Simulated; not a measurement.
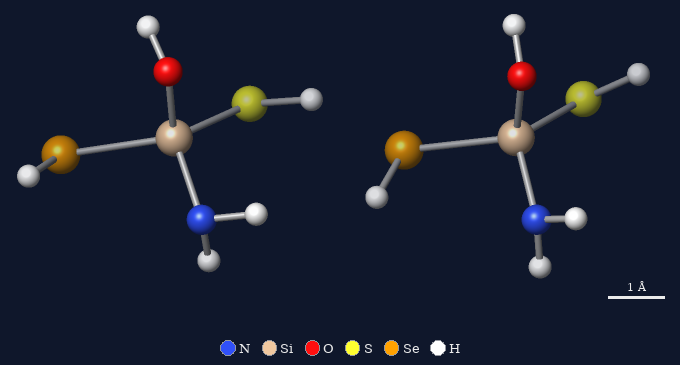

Two geometries of SiNH₅SeSO (coarse preliminary run), drawn at one scale. One is the start of a relaxation, the other its converged end. The picture is a ball-and-stick view, seen face on.

Method: RKS PBE-D4/def2-SVP. Set-up: force threshold 0.03 eV/Å; at most 200 steps.

Which one is relaxed?

Answer. The right one is the relaxed one. The start comes from a force field. After 12 accepted moves (14 points after the start) the energy has fallen by 0.506 eV. Largest force component: 2 eV/Å at the start, 0.014 eV/Å at the end. The line search rejected the trial steps at points 8, 10 of the run, counted from 0. The forces were under the threshold at step 11 (counted from 0), but the run went on from there. The atom that moves furthest after the best rigid fit is an H atom (0.62 Å). By element the largest moves are H 0.62 Å, O 0.27 Å, S 0.27 Å, Se 0.12 Å, N 0.10 Å, Si 0.04 Å. Some distances before and after: S–Si 2.073 → 2.177 Å, H–S 1.463 → 1.364 Å, H–Se 1.553 → 1.486 Å, H–N 1.080 → 1.022 Å. Among the angles between lasting bonds that change: Si–N–H 107.3° → 118.7°, H–N–H 102.2° → 111.5°, S–Si–Se 109.2° → 100.1°. Among other motions, groups turn about Se–Si by about 20°. The run took 18 s on 4 threads of Intel Xeon 6975P-C, with other jobs on the host.
